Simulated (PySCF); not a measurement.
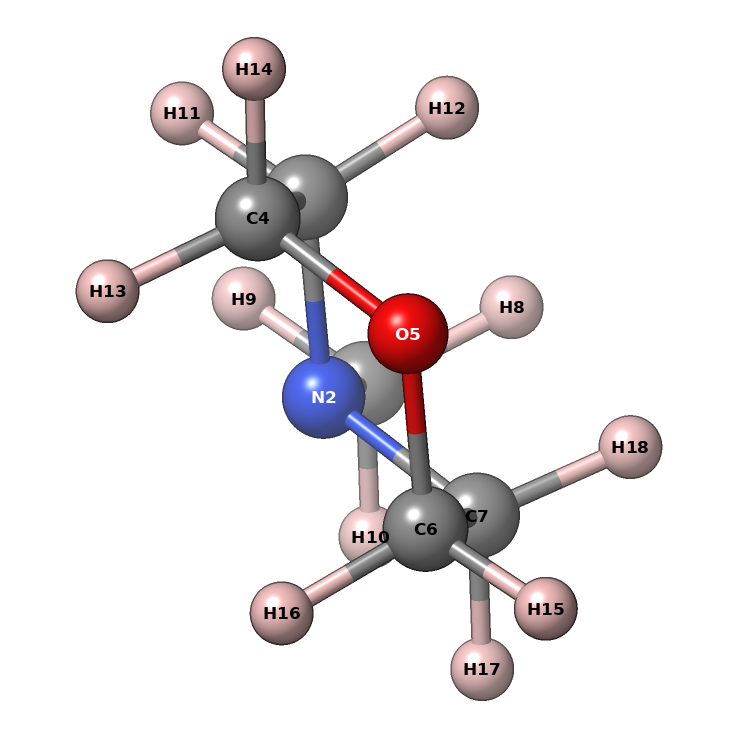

C7 lies behind C6. The molecule seen a little off the C6–C7 bond, C6 in front. Atoms fade into the background with distance from the viewer. Computed geometry: PBE0-D3(BJ)/def2-TZVP optimisation. No frequency run is at hand to confirm it as a minimum.

Q: What is the torsion angle O5–C6–C7–N2? The sign is positive where the front bond must turn clockwise to cover the back bond.

A: −57°, synclinal (gauche). The bonds about C6–C7 are staggered.

Run time: the PBE0-D3(BJ)/def2-TZVP geometry optimisation behind this (18 atoms in its input) took 15 min of wall time on 2 threads of Intel Xeon at 2.5 GHz, with a peak memory of 1.8 GiB. The host was shared, so the time is rough.
